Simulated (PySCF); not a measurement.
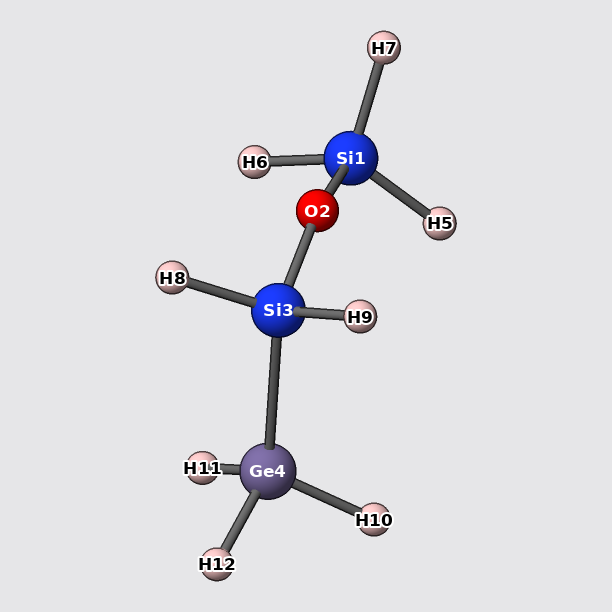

The questions are on isotropic NMR shieldings of the Si atoms. Geometry: an end point of a reaction path computed with GFN2-xTB. Level of theory: GIAO PBE0/pcSseg-1 NMR shielding, non-relativistic, gas phase (PySCF 2.14.0).

Give the isotropic NMR shieldings of the Si atoms atom by atom.

```
atom  σ (ppm)
 Si1    389.8
 Si3    374.9
```

The PBE0/pcSseg-1 NMR shielding run behind this (12 atoms in its input) took 40 s of wall time on one thread (processor not recorded).
